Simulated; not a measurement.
# Structure: Honeycomb BAs bilayer

Honeycomb BAs bilayer; a = 3.372 Å in the plane. This is the relaxed structure, by PBE with D3(BJ) dispersion.

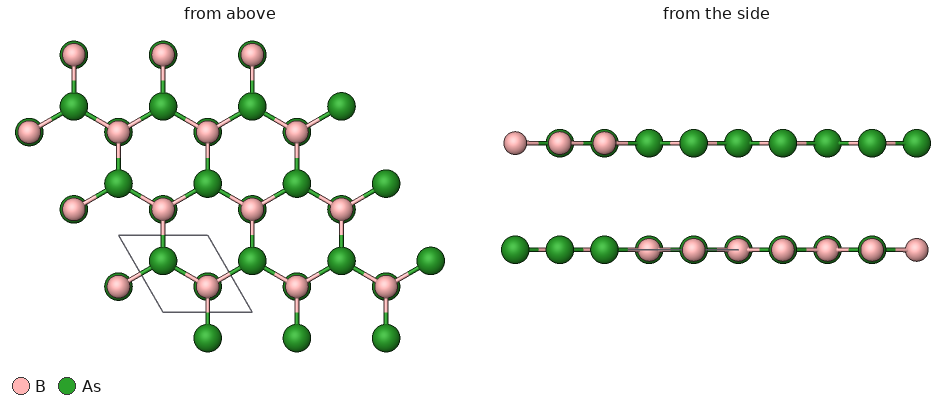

Two layers lie on one another. The gap between them, from the highest nuclei of one to the lowest of the next, measures 4.03 Å, and no bonds cross it. Atoms on its two sides lie straight above one another. Around each B lie three As, in a flat triangle, 1.95 Å away. Each As has three B neighbours, 1.95 Å away, in a flat triangle.

Run time: 67 s on 2 threads of Arm Neoverse N1, shared host (cell relaxation, PBE-D3(BJ), BAs, 4 atoms, k-mesh 12×12×1, cutoff 420 eV).
